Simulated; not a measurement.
**Density-of-states calculation of DyN**

DyN (Fm-3m, 2 atoms in the cell), computed with DFT PBE, scalar-relativistic, plane waves, PAW, no spin polarisation.

It belongs to a series of runs on one base structure; here: no spin, no U: the state that is screened. Figures and captions count atoms from 1; the log counts them from 0 in places.

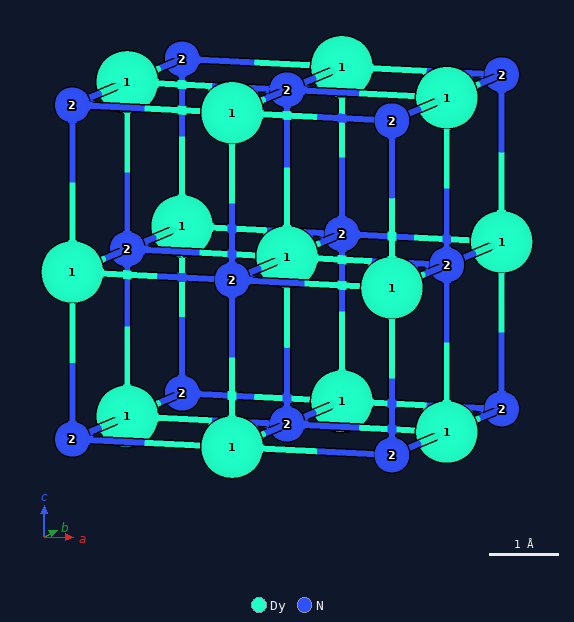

**Figure 1.** The input geometry (ball-and-stick view of the cell 4 times as large as that of the calculation, set on its symmetry axes, seen slightly off an axis; atoms are numbered from 1 in the order of the input).

### Input file
```yaml
crystal:
  lattice:
    - [0.0, 2.4525005706, 2.4525005706]
    - [2.4525005706, 0.0, 2.4525005706]
    - [2.4525005706, 2.4525005706, 0.0]
  atoms:
    - { symbol: Dy, position: [0.5, 0.5, 0.5] }
    - { symbol: "N", position: [0.0, 0.0, 0.0] }
basis:
  ecutwfc: 420
  ecutrho_ratio: 4
kpoints:
  mp_grid: { grid: [4, 4, 4] }
hamiltonian:
  xc: pbe
scf:
  occupations: { method: gaussian, width: 0.05 }
  n_extra_bands: 19
output:
  forces: true
  stress: true
  eigenvalues: true
  populations: true
  hubbard: { sites: [{ species: Dy, l: f }] }
  dos: { projected: true, de: 0.02 }
  write_density: true
  write_potential: true
  elf: true
  volumetric_format: npy
```

Launch command:
```bash
dft run input.yaml --threads 4 --pin off --max-ram 6144MiB --backend cpu --events-out ev --progress --plain --runs-dir out
```

### Log
```
Dy: projections on atomic orbitals take those of the free atom [Kr 4d10] 4f10 5s2 5p6 5d0 6s2, of charge +0.00 (hamiltonian.pseudopotentials.projection_atoms); the dataset's partial waves leave at most 3.1e-4 of an orbital's norm unspanned inside its sphere
scf.n_extra_bands = 19 over 13 filled bands (N_el = 25.0): the run solves 32 bands
Engine: dft, aarch64-unknown-linux-gnu
Pseudopotentials: kind: paw
Pseudopotential: Dy, paw, valence charge 20, recommended cutoff 420 eV (normal), Dy.paw
Pseudopotential: N, paw, valence charge 5, recommended cutoff 420 eV (normal), N.paw
Functional definition: PBE
  parameter kappa = 0.804
  parameter beta = 0.06672455060314922
  exchange = pbe_x(kappa = kappa, mu = beta*pi^2/3)
  correlation = pbe_c(beta = beta)
Crystal: 2 atoms, lattice volume = 29.502 Å³
Basis set: ecut = 420 eV, 561 PW (Γ), exchange–correlation on 48×48×48 points (8 copies of the dense FFT grid, shifted against one another)
Bands: 32, of which v1, the nominal top of the filled ones, is band 13 counted from 1 (12 counted from 0)
Symmetry: 48 space group operations
Space group: Fm-3m (ITA 225), of the structure as read, at distance tolerance 3.1e-5 Å
k-points: 8 of 64
Non-local potential: Dy, projectors of the file, l = 0: 3, l = 1: 2, l = 2: 2, l = 3: 3
Non-local potential: N, projectors of the file, l = 0: 2, l = 1: 2, l = 2: 1
PAW form: soft (Blöchl's): semilocal exchange-correlation on the pseudo side does not see the compensation charge
PAW one-centre angular grid: Dy, 590 points (default); XC on 64 Gauss nodes
PAW one-centre angular grid: N, 110 points (default); XC on 64 Gauss nodes
Initial density: superposition of atomic densities (neutral atoms: chi_scale 0, normalization atom), corrected by the library's trained network
Initial wavefunctions: pseudopotential atomic-orbital guess
Functional: x = pbe(κ = 0.804, μ = 0.2195149727645171), c = pbe(β = 0.06672455060314922)
SCF iter   1: F=—  HF=-10988.158481 eV  |F-HF|=—  |Δ(HF+E_count)|=         —  Δρ=9.99e-3  dr2=1.07e-2  ethr=1.77e-3  ⟨swp⟩=5.5  Hψ=1243  notcnv=0  defer=27
preconditioner: auto → Kerker (q_TF=auto, 2.654 Å⁻¹)  [metal: Δε(μ)=0.042 eV  Ē_g=22.615 eV  σ=0.050 eV  W_gap=0.40  n_scr=14 (ndim 8)  ℏωp=32.8 eV  f_vac=0.000  D(μ)=26.40/eV (n_scr^D=964)]
SCF iter   2: F=—  HF=-10988.167387 eV  |F-HF|=—  |Δ(HF+E_count)|=   8.91e-3  Δρ=1.29e-2  dr2=1.23e-2  ethr=4.29e-5  ⟨swp⟩=1.4  Hψ=325  notcnv=0  defer=57
SCF iter   3: F=—  HF=-10988.163657 eV  |F-HF|=—  |Δ(HF+E_count)|=   3.73e-3  Δρ=8.20e-3  dr2=3.58e-3  ethr=4.29e-5  ⟨swp⟩=1.1  Hψ=177  notcnv=0  defer=57
SCF iter   4: F=—  HF=-10988.163193 eV  |F-HF|=—  |Δ(HF+E_count)|=   4.64e-4  Δρ=4.49e-3  dr2=1.16e-3  ethr=1.43e-5  ⟨swp⟩=1.0  Hψ=176  notcnv=0  defer=57
SCF iter   5: F=—  HF=-10988.165020 eV  |F-HF|=—  |Δ(HF+E_count)|=   1.83e-3  Δρ=9.47e-4  dr2=7.74e-5  ethr=4.63e-6  ⟨swp⟩=1.0  Hψ=176  notcnv=0  defer=57
SCF iter   6: F=—  HF=-10988.165215 eV  |F-HF|=—  |Δ(HF+E_count)|=   1.95e-4  Δρ=7.58e-5  dr2=1.08e-6  ethr=3.10e-7  ⟨swp⟩=2.5  Hψ=226  notcnv=0  defer=57
SCF iter   7: F=—  HF=-10988.165208 eV  |F-HF|=—  |Δ(HF+E_count)|=   6.82e-6  Δρ=6.22e-5  dr2=5.40e-7  ethr=4.33e-9  ⟨swp⟩=2.2  Hψ=290  notcnv=0  defer=57
SCF iter   8: F=—  HF=-10988.165209 eV  |F-HF|=—  |Δ(HF+E_count)|=   7.32e-7  Δρ=1.01e-5  dr2=1.05e-8  ethr=4.00e-10  ⟨swp⟩=12.5  Hψ=1878  notcnv=0
SCF iter   9: F=-10988.165209 eV  HF=-10988.165209 eV  |F-HF|=1.39e-9  |Δ(HF+E_count)|=   2.95e-8  Δρ=2.24e-6  dr2=1.17e-9  ethr=4.19e-11  ⟨swp⟩=7.2  Hψ=971  notcnv=0
SCF 1 converged in 9 iterations: F = -10988.165209 eV  dr2 = 1.17e-9
  greatest PAW one-centre occupation: 0.995 electrons in one spin orbital (limit 2), on the Dy atom at site 0 (counted from 0), in its partial waves of l = 0
SCF converged after 9 iterations
Free energy (F): -10988.165209 eV
Harris-Foulkes:  -10988.165209 eV  (|F-HF|=1.39e-9)
Internal energy: -10988.130214 eV  (E = F + TS)
E sigma→0 (E₀):  -10988.147712 eV
Entropy (-TS):   -0.034995 eV (-17.497 meV/atom)
Fermi energy:    14.574287 eV
--- Per-component energies (eV) ---
  E_band       = 113.591196
  E_kinetic    = 503.143733
  E_local      = -3130.639668  (includes V_loc(G=0)·N_el)
  E_nonlocal   = 815.741982
  E_hartree    = 1281.846370
  E_xc         = -246.239932
  E_vxc        = -290.803022  (∫ρ·V_xc dr)
  E_paw        = -7031.859318  (= ΣΔE_a)
  E_vpaw       = -347.545628  (= ΣTr[D̂ρ^β])
  E_aug_tail   = 0.000091  (compensation charges beyond the density's cutoff)
  E_ewald      = -3180.123473
  E_smearing   = -0.034995  (= −TS)
  E_closure    = -0.000000  (closes the sum)
  Σ components = -10988.165209   (vs F -10988.165209, Δ=0.00e0)
--- Forces (eV/Å), atoms counted from 1 ---
  atom   1  Dy     0.00000000    -0.00000000     0.00000000
  atom   2  N     -0.00000000     0.00000000    -0.00000000
  max |Σ_I F_I| component: 6.30e-29 eV/Å
--- Stress (GPa, compression-positive) ---
       -5.395161       0.000000      -0.000000
        0.000000      -5.395161       0.000000
       -0.000000       0.000000      -5.395161
  P = ⅓ Tr σ = -5.3952 GPa (-53.952 kbar)
--- Band table (eV; the first three rows and the last of 8) ---
  k-point 0: bands = ["-29.7875", "-5.4986", "-5.4986", "-5.4986", "1.2240", "13.1643", "13.1643", "13.1643", "14.3510", "14.5663", "14.5663", "14.5663", "15.6965", "15.6965", "15.6965", "18.1880", "18.1880", "18.1880", "18.3842", "20.4391", "20.4391", "26.2942", "39.8435", "39.8435", "39.8435", "39.9354", "39.9354", "39.9354", "43.5956", "43.5956", "43.5956", "45.7659"]
  k-point 1: bands = ["-29.7416", "-6.2148", "-5.5459", "-5.5459", "2.2100", "11.6547", "12.6437", "12.6437", "14.3776", "14.4571", "14.4571", "14.5698", "14.7737", "14.8471", "14.8471", "18.7984", "19.7109", "19.7109", "20.9005", "22.9334", "22.9334", "29.4422", "33.4564", "34.2139", "34.2139", "39.3064", "40.2965", "40.2965", "42.3332", "42.3332", "44.8280", "46.4440"]
  k-point 2: bands = ["-29.6952", "-6.8071", "-5.5923", "-5.5923", "3.1333", "10.2500", "12.0725", "12.0725", "14.3745", "14.3745", "14.4080", "14.5480", "14.5480", "14.5734", "14.6163", "20.4779", "21.7700", "21.7700", "22.0241", "25.8483", "25.8483", "28.8275", "29.2369", "29.2369", "35.1241", "37.9789", "38.5182", "38.5182", "43.6672", "43.6672", "43.8069", "48.3278"]
  k-point 7: bands = ["-29.6654", "-6.1784", "-6.1784", "-5.9852", "2.2107", "11.9552", "12.9549", "12.9549", "14.4145", "14.4145", "14.4908", "14.4908", "14.5620", "14.6077", "14.6793", "19.0292", "19.0292", "22.7242", "23.8190", "24.3909", "26.8878", "28.9797", "28.9797", "31.8551", "35.4485", "35.4485", "37.2151", "41.6405", "43.1442", "43.1442", "43.8647", "47.3823"]
--- Löwdin populations: 2 sites ---
  site symbol       q [e]
     0     Dy     19.6458
     1      N      5.3251
  spilling = 0.001163 (of n_electrons = 25.000000)
--- Occupation matrices: 1 shell (Löwdin-built; ε = 2.00e-2, provisional) ---
  Dy0 f_4F: site group Oh (m-3m)
  Dy0 f_4F -      Tr n = 4.8041  λ = 0.522 0.607 0.607 0.607 0.820 0.820 0.820  [xyz 1.00 (A2u 1.00) A2u(1.00) | 3× z3 0.33 (T1u 1.00) T1u(1.00) | 3× z(x2-y2) 0.33 (T2u 1.00) T2u(1.00)]
  Tr n, λ and their labels are of the run-group-symmetrised matrices; stabiliser: 96 of 96 elements of G0×{1,Θ} (closed), max defect 3.7e-15 at τ = 4.2e-3
```

### File populations.tsv
```
# site	symbol	l	j	q
# orbitals = lowdin
# n_electrons = 25.000000
# spilling = 0.001163
# projection_atom_Dy: [Kr 4d10] 4f10 5s2 5p6 5d0 6s2
0	Dy	0_5S	-	1.871769
0	Dy	0_6S	-	0.346012
0	Dy	1_5P	-	5.950408
0	Dy	2_5D	-	1.869378
0	Dy	3_4F	-	9.608229
1	N	0_2S	-	1.445184
1	N	1_2P	-	3.879935
```

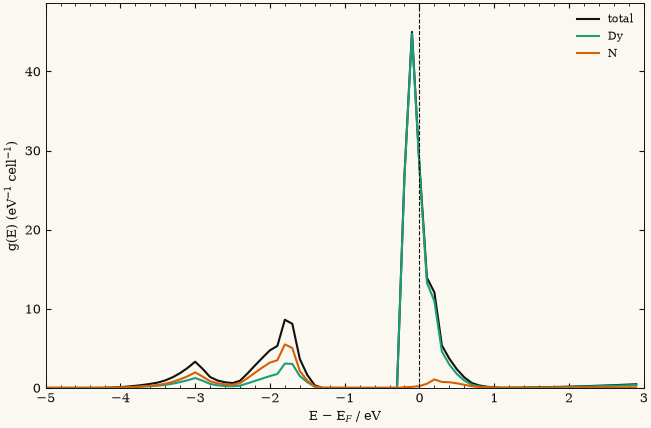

**Figure 2.** Density of states (projected on Löwdin-orthogonalised atomic shells), with energies from the Fermi level. There are states at the Fermi level: a metal at this level of theory.

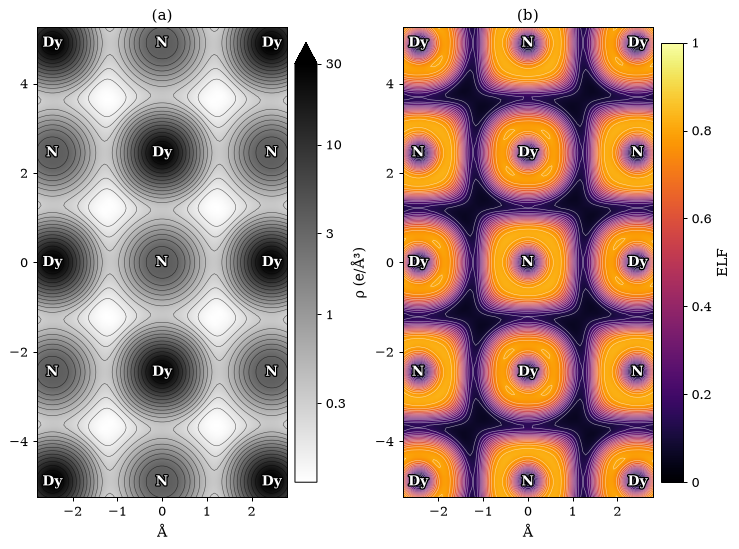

**Figure 3.** (a) valence charge density (pseudo); (b) ELF on the (010) plane of the conventional cell. Atoms in the plane: Dy and N. Dy–N (2.45 Å): ρ at the midpoint is about 0.37 e/Å³; the ELF peaks at about 0.80 in the valence shell of N, 0.6 Å from its nucleus, and drops to about 0.15 between the two atoms; a polar contact without a shared pair, in a metal. Away from the nuclei the density in this plane falls to 0.1 e/Å³ at its lowest. The strong features right at Dy lie inside the PAW spheres (semicore, d or f shells) and say nothing about bonding. The fields are those of the smooth PAW valence density.

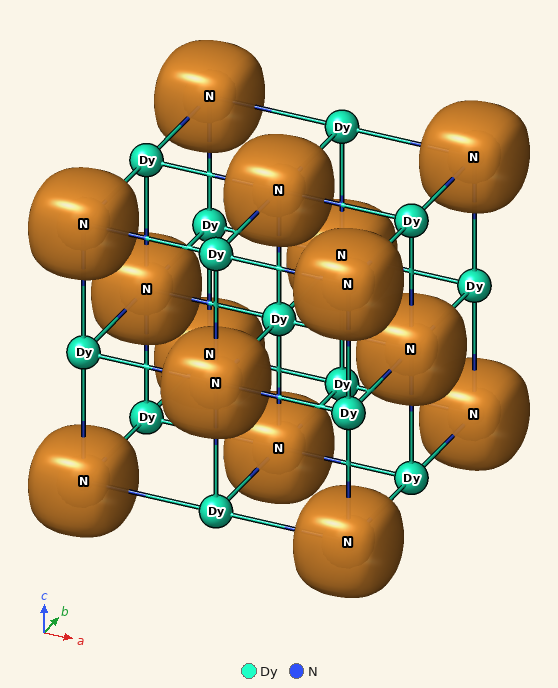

**Figure 4.** Isosurface of the ELF at 0.7 (orange), seen at an oblique angle. Core shells and regions of very low density are left out. Sticks mark near contacts. The outline is the cell set on symmetry axes. Along the contacts the grid gives the following. Dy–N (2.45 Å): the ELF peaks at about 0.80 in the valence shell of N, 0.6 Å from its nucleus, and drops to about 0.15 between the two atoms; no shared pair; the contact is polar.

### Key numbers

| quantity | value |
| --- | --- |
| outcome | converged |
| space group (tolerance 0.01 Å) | Fm-3m (225) |
| electrons treated | 25 |
| free energy | −10988.1652 eV |
| Fermi energy | 14.574 eV |
| gap on the k-point mesh | none (metallic) |
| pressure | −5.40 GPa |
| largest force (length of the vector) | under 0.001 eV/Å |
| hardware | 4 threads of Arm Neoverse V2, 24 GiB of memory available, shared host |
| wall time | 0.55 s (CPU time 1.2 s) |
| peak memory | 0.29 GiB |

### Notes

The f shell of Dy is treated without spin polarisation, U or a localised state, so a metallic result may be an artefact of the set-up. The k-point mesh is coarse for a cell of this size, so the results may not be converged.
